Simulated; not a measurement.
# Palladium, beta-Sn type under PBEsol: from relaxation to bulk modulus, part 2 of 2

Aim: take palladium in the beta-Sn type structure, relax it, solve it on a dense k-mesh, then scale the cell to 7 volumes from 88 to 112 % of the relaxed one and try a fit of the equation of state. The start is ferromagnetic. The k-meshes are 13×13×9 for the relaxation; 23×23×22 for the dense run; 16×16×15 for the volumes.

DFT, PBEsol, plane waves (420 eV) with PAW, scalar-relativistic.

### Step 4. Equation of state: 88 %

input.yaml reads:

```yaml
crystal:
  lattice:
    - [-3.1588650441, 3.1560112927, 1.279944498]
    - [3.1560112927, -3.1588650441, 1.279944498]
    - [1.6095762389, 1.6095762389, -1.285171149]
  atoms:
    - { symbol: Pd, position: [0.9999371857, 6.28143e-05, 0.0], spin: 0.5 }
    - { symbol: Pd, position: [0.7500628143, 0.2499371857, 0.5], spin: 0.5 }
hamiltonian:
  xc: pbesol
  pseudopotentials:
    kind: paw
    paw:
      Pd: "pseudopotentials/Pd.paw"
basis:
  ecutwfc: 420
  fft_grid_basis: typed
kpoints:
  mp_grid: { grid: [16, 16, 15], shift: [0, 0, 0] }
magnetization:
  spin_polarized: true
scf:
  occupations: { method: fermi_dirac, width: 0.05 }
  lower_state_search: "off"
output:
  stress: true
  write_density: true
  write_potential: true
  elf: true
  volumetric_format: npy
```

Log, cut to the lines that bear on the results:

```text
Warning: <dir> the record states the generating functional pbe (its physics header spells it `PBE`), which answers neither for hamiltonian.xc's functional nor for the pbesol family's — results may be inconsistent (PPs are generated against a specific XC)
Warning: RAYON_NUM_THREADS=2 ignored (pool sized by the plan → 2); use --threads N
[...]
Pseudopotentials: kind: paw
Pseudopotential: Pd, paw, valence charge 18, recommended cutoff 420 eV (normal), <dir>
Functional definition: PBEsol
[...]
Crystal: 2 atoms, lattice volume = 25.996 Å³
Basis set: ecut = 420 eV, 509 PW (Γ)
Bands: 23, of which v1, the nominal top of the filled ones, is band 18 counted from 1 (17 counted from 0)
Symmetry: 4 space group operations
[...]
WARN: the starting moments were not kept: the SCF closed with an absolute magnetisation of 5.1e-6 μB, where they sum to 1 μB in size (2 sites). That is at most 0.1 of that sum. Measured as dr2_m measures the in/out step, that magnetisation stands 1.0e-11 eV from none, at or under the [...]
SCF converged after 17 iterations
Magnetization: -0.0000 μB (18.0000 up, 18.0000 down)
Absolute magnetization: 0.0000 μB (∫|ρ↑−ρ↓|, with the PAW one-centre terms)
Spin contamination: 0.0000 ħ² per cell (⟨S²⟩ above its minimum at these occupations)
Per-site moments (μB) at R_I (Å): [(-2.403783118399424e-6, 1.0559555231551243), (-2.4037831183627026e-6, 1.0559555231551243)]
Free energy (F): -13812.810216 eV
[...]
E sigma→0 (E₀):  -13812.797550 eV
Entropy (-TS):   -0.025332 eV (-12.666 meV/atom)
Fermi energy:    23.293713 eV
[...]
--- Stress (GPa, compression-positive) ---
       35.624665       1.014006       0.378551
        1.014006      35.624665       0.378551
        0.378551       0.378551      35.460020
  P = ⅓ Tr σ = 35.5698 GPa (355.698 kbar)
--- Band table (eV; the first three rows and the last of 2050) ---
[... band rows left out ...]
[...]
```

Run time: 2 min. Hardware: 2 threads of Arm Neoverse V1, shared host; peak memory 0.98 GiB.

### Step 5. Equation of state: 92 %

input.yaml: that of step 4 with these lines changed.

```diff
@@ -2,5 +2,5 @@
   lattice:
-    - [-3.1588650441, 3.1560112927, 1.279944498]
-    - [3.1560112927, -3.1588650441, 1.279944498]
-    - [1.6095762389, 1.6095762389, -1.285171149]
+    - [-3.2060192355, 3.2031228845, 1.2990509641]
+    - [3.2031228845, -3.2060192355, 1.2990509641]
+    - [1.6336033071, 1.6336033071, -1.3043556363]
   atoms:
```

Log, cut to the lines that bear on the results:

```text
Warning: <dir> the record states the generating functional pbe (its physics header spells it `PBE`), which answers neither for hamiltonian.xc's functional nor for the pbesol family's — results may be inconsistent (PPs are generated against a specific XC)
Warning: RAYON_NUM_THREADS=2 ignored (pool sized by the plan → 2); use --threads N
[...]
Pseudopotentials: kind: paw
Pseudopotential: Pd, paw, valence charge 18, recommended cutoff 420 eV (normal), <dir>
Functional definition: PBEsol
[...]
Crystal: 2 atoms, lattice volume = 27.178 Å³
Basis set: ecut = 420 eV, 545 PW (Γ)
Bands: 23, of which v1, the nominal top of the filled ones, is band 18 counted from 1 (17 counted from 0)
Symmetry: 4 space group operations
[...]
WARN: the starting moments were not kept: the SCF closed with an absolute magnetisation of 2.5e-7 μB, where they sum to 1 μB in size (2 sites). That is at most 0.1 of that sum. Measured as dr2_m measures the in/out step, that magnetisation stands 2.4e-14 eV from none, at or under the [...]
SCF converged after 17 iterations
Magnetization: -0.0000 μB (18.0000 up, 18.0000 down)
Absolute magnetization: 0.0000 μB (∫|ρ↑−ρ↓|, with the PAW one-centre terms)
Spin contamination: 0.0000 ħ² per cell (⟨S²⟩ above its minimum at these occupations)
Per-site moments (μB) at R_I (Å): [(-7.084017146670187e-8, 1.07171837727717), (-7.084017164179834e-8, 1.07171837727717)]
Free energy (F): -13813.015157 eV
[...]
E sigma→0 (E₀):  -13813.001559 eV
Entropy (-TS):   -0.027196 eV (-13.598 meV/atom)
Fermi energy:    21.966067 eV
[...]
--- Stress (GPa, compression-positive) ---
       20.664742       0.580395       0.306354
        0.580395      20.664742       0.306354
        0.306354       0.306354      20.577171
  P = ⅓ Tr σ = 20.6356 GPa (206.356 kbar)
--- Band table (eV; the first three rows and the last of 2050) ---
[... band rows left out ...]
[...]
```

Run time: 1.8 min. Hardware: 2 threads of Arm Neoverse V1, shared host; peak memory 1 GiB.

### Step 6. Equation of state: 96 %

input.yaml: that of step 5 with these lines changed.

```diff
@@ -2,5 +2,5 @@
   lattice:
-    - [-3.2060192355, 3.2031228845, 1.2990509641]
-    - [3.2031228845, -3.2060192355, 1.2990509641]
-    - [1.6336033071, 1.6336033071, -1.3043556363]
+    - [-3.251825699, 3.2488879659, 1.3176113426]
+    - [3.2488879659, -3.251825699, 1.3176113426]
+    - [1.6569436506, 1.6569436506, -1.3229918061]
   atoms:
```

Log, cut to the lines that bear on the results:

```text
Warning: <dir> the record states the generating functional pbe (its physics header spells it `PBE`), which answers neither for hamiltonian.xc's functional nor for the pbesol family's — results may be inconsistent (PPs are generated against a specific XC)
Warning: RAYON_NUM_THREADS=2 ignored (pool sized by the plan → 2); use --threads N
[...]
Pseudopotentials: kind: paw
Pseudopotential: Pd, paw, valence charge 18, recommended cutoff 420 eV (normal), <dir>
Functional definition: PBEsol
[...]
Crystal: 2 atoms, lattice volume = 28.360 Å³
Basis set: ecut = 420 eV, 569 PW (Γ)
Bands: 23, of which v1, the nominal top of the filled ones, is band 18 counted from 1 (17 counted from 0)
Symmetry: 4 space group operations
[...]
WARN: the starting moments were not kept: the SCF closed with an absolute magnetisation of 1.4e-5 μB, where they sum to 1 μB in size (2 sites). That is at most 0.1 of that sum. Measured as dr2_m measures the in/out step, that magnetisation stands 7.2e-11 eV from none, at or under the [...]
SCF converged after 17 iterations
Magnetization: 0.0000 μB (18.0000 up, 18.0000 down)
Absolute magnetization: 0.0000 μB (∫|ρ↑−ρ↓|, with the PAW one-centre terms)
Spin contamination: 0.0000 ħ² per cell (⟨S²⟩ above its minimum at these occupations)
Per-site moments (μB) at R_I (Å): [(6.356716447900485e-6, 1.0870307085693685), (6.3567164482619475e-6, 1.0870307085693685)]
Free energy (F): -13813.122786 eV
[...]
E sigma→0 (E₀):  -13813.108243 eV
Entropy (-TS):   -0.029084 eV (-14.542 meV/atom)
Fermi energy:    20.751400 eV
[...]
--- Stress (GPa, compression-positive) ---
        9.054049       0.236305       0.245571
        0.236305       9.054049       0.245571
        0.245571       0.245571       9.012295
  P = ⅓ Tr σ = 9.0401 GPa (90.401 kbar)
--- Band table (eV; the first three rows and the last of 2050) ---
[... band rows left out ...]
[...]
```

It took 1.7 min on 2 threads of Arm Neoverse V1, shared host; peak memory 1 GiB.

### Step 7. Equation of state: 100 %

input.yaml: that of step 6 with these lines changed.

```diff
@@ -2,5 +2,5 @@
   lattice:
-    - [-3.251825699, 3.2488879659, 1.3176113426]
-    - [3.2488879659, -3.251825699, 1.3176113426]
-    - [1.6569436506, 1.6569436506, -1.3229918061]
+    - [-3.2963767927, 3.2933988116, 1.3356630562]
+    - [3.2933988116, -3.2963767927, 1.3356630562]
+    - [1.6796443297, 1.6796443297, -1.3411172339]
   atoms:
@@ -26,5 +26 @@
   stress: true
-  write_density: true
-  write_potential: true
-  elf: true
-  volumetric_format: npy
```

Log, cut to the lines that bear on the results:

```text
Warning: <dir> the record states the generating functional pbe (its physics header spells it `PBE`), which answers neither for hamiltonian.xc's functional nor for the pbesol family's — results may be inconsistent (PPs are generated against a specific XC)
Warning: RAYON_NUM_THREADS=2 ignored (pool sized by the plan → 2); use --threads N
[...]
Pseudopotentials: kind: paw
Pseudopotential: Pd, paw, valence charge 18, recommended cutoff 420 eV (normal), <dir>
Functional definition: PBEsol
[...]
Crystal: 2 atoms, lattice volume = 29.541 Å³
Basis set: ecut = 420 eV, 581 PW (Γ)
Bands: 23, of which v1, the nominal top of the filled ones, is band 18 counted from 1 (17 counted from 0)
Symmetry: 4 space group operations
[...]
WARN: the starting moments were not kept: the SCF closed with an absolute magnetisation of 1.9e-6 μB, where they sum to 1 μB in size (2 sites). That is at most 0.1 of that sum. Measured as dr2_m measures the in/out step, that magnetisation stands 9.5e-13 eV from none, at or under the [...]
SCF converged after 18 iterations
Magnetization: 0.0000 μB (18.0000 up, 18.0000 down)
Absolute magnetization: 0.0000 μB (∫|ρ↑−ρ↓|, with the PAW one-centre terms)
Spin contamination: 0.0000 ħ² per cell (⟨S²⟩ above its minimum at these occupations)
Per-site moments (μB) at R_I (Å): [(5.772595370055699e-7, 1.1019233907975547), (5.772595369015434e-7, 1.1019233907975547)]
Free energy (F): -13813.154887 eV
[...]
E sigma→0 (E₀):  -13813.139378 eV
Entropy (-TS):   -0.031018 eV (-15.509 meV/atom)
Fermi energy:    19.636645 eV
[...]
--- Stress (GPa, compression-positive) ---
        0.051821      -0.020139       0.194852
       -0.020139       0.051821       0.194852
        0.194852       0.194852       0.040272
  P = ⅓ Tr σ = 0.0480 GPa (0.480 kbar)
```

Run time: 86 s. Hardware: 2 threads of Arm Neoverse V1, shared host; peak memory 1.1 GiB.

### Step 8. Equation of state: 104 %

input.yaml: that of step 7 with these lines changed.

```diff
@@ -2,5 +2,5 @@
   lattice:
-    - [-3.2963767927, 3.2933988116, 1.3356630562]
-    - [3.2933988116, -3.2963767927, 1.3356630562]
-    - [1.6796443297, 1.6796443297, -1.3411172339]
+    - [-3.339755146, 3.3367379765, 1.3532395858]
+    - [3.3367379765, -3.339755146, 1.3532395858]
+    - [1.7017474477, 1.7017474477, -1.3587655372]
   atoms:
@@ -26 +26,5 @@
   stress: true
+  write_density: true
+  write_potential: true
+  elf: true
+  volumetric_format: npy
```

Log, cut to the lines that bear on the results:

```text
Warning: <dir> the record states the generating functional pbe (its physics header spells it `PBE`), which answers neither for hamiltonian.xc's functional nor for the pbesol family's — results may be inconsistent (PPs are generated against a specific XC)
Warning: RAYON_NUM_THREADS=2 ignored (pool sized by the plan → 2); use --threads N
[...]
Pseudopotentials: kind: paw
Pseudopotential: Pd, paw, valence charge 18, recommended cutoff 420 eV (normal), <dir>
Functional definition: PBEsol
[...]
Crystal: 2 atoms, lattice volume = 30.723 Å³
Basis set: ecut = 420 eV, 595 PW (Γ)
Bands: 23, of which v1, the nominal top of the filled ones, is band 18 counted from 1 (17 counted from 0)
Symmetry: 4 space group operations
[...]
WARN: the starting moments were not kept: the SCF closed with an absolute magnetisation of 2.9e-5 μB, where they sum to 1 μB in size (2 sites). That is at most 0.1 of that sum. Measured as dr2_m measures the in/out step, that magnetisation stands 3.4e-10 eV from none, at or under the [...]
SCF converged after 20 iterations
Magnetization: 0.0000 μB (18.0000 up, 18.0000 down)
Absolute magnetization: 0.0000 μB (∫|ρ↑−ρ↓|, with the PAW one-centre terms)
Spin contamination: 0.0000 ħ² per cell (⟨S²⟩ above its minimum at these occupations)
Per-site moments (μB) at R_I (Å): [(1.4347513827210282e-5, 1.1164240457384194), (1.4347513827236684e-5, 1.1164240457384194)]
Free energy (F): -13813.128504 eV
[...]
E sigma→0 (E₀):  -13813.112024 eV
Entropy (-TS):   -0.032959 eV (-16.480 meV/atom)
Fermi energy:    18.610699 eV
[...]
--- Stress (GPa, compression-positive) ---
       -6.906418      -0.203170       0.153492
       -0.203170      -6.906418       0.153492
        0.153492       0.153492      -6.891601
  P = ⅓ Tr σ = -6.9015 GPa (-69.015 kbar)
--- Band table (eV; the first three rows and the last of 2050) ---
[... band rows left out ...]
[...]
```

Wall time 1.9 min (2 threads of Arm Neoverse V1, shared host); peak memory 1.1 GiB.

### Step 9. Equation of state: 108 %

input.yaml: that of step 8 with these lines changed.

```diff
@@ -2,5 +2,5 @@
   lattice:
-    - [-3.339755146, 3.3367379765, 1.3532395858]
-    - [3.3367379765, -3.339755146, 1.3532395858]
-    - [1.7017474477, 1.7017474477, -1.3587655372]
+    - [-3.382035016, 3.3789796504, 1.3703710194]
+    - [3.3789796504, -3.382035016, 1.3703710194]
+    - [1.7232908417, 1.7232908417, -1.375966927]
   atoms:
@@ -26,5 +26 @@
   stress: true
-  write_density: true
-  write_potential: true
-  elf: true
-  volumetric_format: npy
```

Log, cut to the lines that bear on the results:

```text
Warning: <dir> the record states the generating functional pbe (its physics header spells it `PBE`), which answers neither for hamiltonian.xc's functional nor for the pbesol family's — results may be inconsistent (PPs are generated against a specific XC)
Warning: RAYON_NUM_THREADS=2 ignored (pool sized by the plan → 2); use --threads N
[...]
Pseudopotentials: kind: paw
Pseudopotential: Pd, paw, valence charge 18, recommended cutoff 420 eV (normal), <dir>
Functional definition: PBEsol
[...]
Crystal: 2 atoms, lattice volume = 31.904 Å³
Basis set: ecut = 420 eV, 627 PW (Γ)
Bands: 23, of which v1, the nominal top of the filled ones, is band 18 counted from 1 (17 counted from 0)
Symmetry: 4 space group operations
[...]
WARN: the starting moments were not kept: the SCF closed with an absolute magnetisation of 1.9e-5 μB, where they sum to 1 μB in size (2 sites). That is at most 0.1 of that sum. Measured as dr2_m measures the in/out step, that magnetisation stands 1.3e-10 eV from none, at or under the [...]
SCF converged after 20 iterations
Magnetization: 0.0000 μB (18.0000 up, 18.0000 down)
Absolute magnetization: 0.0000 μB (∫|ρ↑−ρ↓|, with the PAW one-centre terms)
Spin contamination: 0.0000 ħ² per cell (⟨S²⟩ above its minimum at these occupations)
Per-site moments (μB) at R_I (Å): [(9.15417455192306e-6, 1.1305574960230098), (9.154174552017333e-6, 1.1305574960230098)]
Free energy (F): -13813.057010 eV
[...]
E sigma→0 (E₀):  -13813.039569 eV
Entropy (-TS):   -0.034880 eV (-17.440 meV/atom)
Fermi energy:    17.663338 eV
[...]
--- Stress (GPa, compression-positive) ---
      -12.260099      -0.344032       0.120692
       -0.344032     -12.260099       0.120692
        0.120692       0.120692     -12.229086
  P = ⅓ Tr σ = -12.2498 GPa (-122.498 kbar)
```

It took 1.7 min on 2 threads of Arm Neoverse V1, shared host; peak memory 1.1 GiB.

### Step 10. Equation of state: 112 %

input.yaml: that of step 9 with these lines changed.

```diff
@@ -2,5 +2,5 @@
   lattice:
-    - [-3.382035016, 3.3789796504, 1.3703710194]
-    - [3.3789796504, -3.382035016, 1.3703710194]
-    - [1.7232908417, 1.7232908417, -1.375966927]
+    - [-3.4232834107, 3.4201907809, 1.3870845083]
+    - [3.4201907809, -3.4232834107, 1.3870845083]
+    - [1.7443086551, 1.7443086551, -1.3927486654]
   atoms:
@@ -26 +26,5 @@
   stress: true
+  write_density: true
+  write_potential: true
+  elf: true
+  volumetric_format: npy
```

Log, cut to the lines that bear on the results:

```text
Warning: <dir> the record states the generating functional pbe (its physics header spells it `PBE`), which answers neither for hamiltonian.xc's functional nor for the pbesol family's — results may be inconsistent (PPs are generated against a specific XC)
Warning: RAYON_NUM_THREADS=2 ignored (pool sized by the plan → 2); use --threads N
[...]
Pseudopotentials: kind: paw
Pseudopotential: Pd, paw, valence charge 18, recommended cutoff 420 eV (normal), <dir>
Functional definition: PBEsol
[...]
Crystal: 2 atoms, lattice volume = 33.086 Å³
Basis set: ecut = 420 eV, 661 PW (Γ)
Bands: 23, of which v1, the nominal top of the filled ones, is band 18 counted from 1 (17 counted from 0)
Symmetry: 4 space group operations
[...]
WARN: the starting moments were not kept: the SCF closed with an absolute magnetisation of 4.8e-5 μB, where they sum to 1 μB in size (2 sites). That is at most 0.1 of that sum. Measured as dr2_m measures the in/out step, that magnetisation stands 8.9e-10 eV from none, at or under the [...]
SCF converged after 19 iterations
Magnetization: 0.0000 μB (18.0000 up, 18.0000 down)
Absolute magnetization: 0.0000 μB (∫|ρ↑−ρ↓|, with the PAW one-centre terms)
Spin contamination: 0.0000 ħ² per cell (⟨S²⟩ above its minimum at these occupations)
Per-site moments (μB) at R_I (Å): [(2.3514770568617915e-5, 1.1443461415015381), (2.351477056887192e-5, 1.1443461415015381)]
Free energy (F): -13812.950906 eV
[...]
E sigma→0 (E₀):  -13812.932498 eV
Entropy (-TS):   -0.036817 eV (-18.409 meV/atom)
Fermi energy:    16.786087 eV
[...]
--- Stress (GPa, compression-positive) ---
      -16.348987      -0.455347       0.094904
       -0.455347     -16.348987       0.094904
        0.094904       0.094904     -16.309615
  P = ⅓ Tr σ = -16.3359 GPa (-163.359 kbar)
--- Band table (eV; the first three rows and the last of 2050) ---
[... band rows left out ...]
[...]
```

Wall time 2.1 min (2 threads of Arm Neoverse V1, shared host); peak memory 1.1 GiB.

### Step 11. The equation of state

All volumes keep the relaxed shape and fractional coordinates.

```csv
V (Å³/atom),E − E₀ (meV/atom),P from the stress (GPa),P from the fit (GPa)
12.998,170.9,35.57,35.50
13.589,68.9,20.64,20.50
14.180,15.5,9.04,8.90
14.771,0.0,0.05,-0.08
15.361,13.7,-6.90,-7.02
15.952,49.9,-12.25,-12.38
16.543,103.4,-16.34,-16.50
```

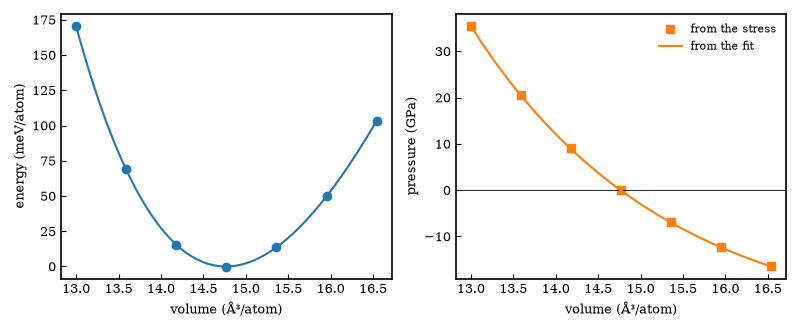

Energy and pressure against volume; the lines are the Birch-Murnaghan fit.

A third-order Birch-Murnaghan fit gives V₀ = 14.765 Å³/atom, B₀ = 197 GPa and B₀′ = 5.4; it misses no point by more than 0.04 meV/atom.

Fit and stress differ a little: one follows E(σ → 0), the other the smeared free energy.

### Step 12. What came out

This closing draws on all 2 parts.

| quantity | value |
| --- | --- |
| space group (spins left aside) | C2/c (No. 15) |
| conventional cell | a = 2.671 Å, b = 9.319 Å, c = 2.719 Å, β = 119.20° |
| volume | 14.771 Å³/atom |
| shortest distance | 2.671 Å |
| gap on the mesh | none (levels filled in part) |
| magnetic state | non-magnetic |
| relative to fcc | +84 meV/atom |
| V₀, B₀, B₀′ | 14.765 Å³/atom, 197 GPa, 5.4 |

From the guessed start the volume shrank by 4.4 % in 26 steps. What began as beta-Sn type has relaxed into C2/c. What follows belongs to that structure, not to the type named at the start. The mesh has less symmetry than the lattice, which may have let the distortion in. It lies 84 meV/atom above the element's reference form at the same level (fcc, from a run of its own). The starting moments do not survive. Levels at the Fermi energy are filled in part, as in a metal. B₀ comes out at 197 GPa; letting shape and positions relax at each volume could only lower it.
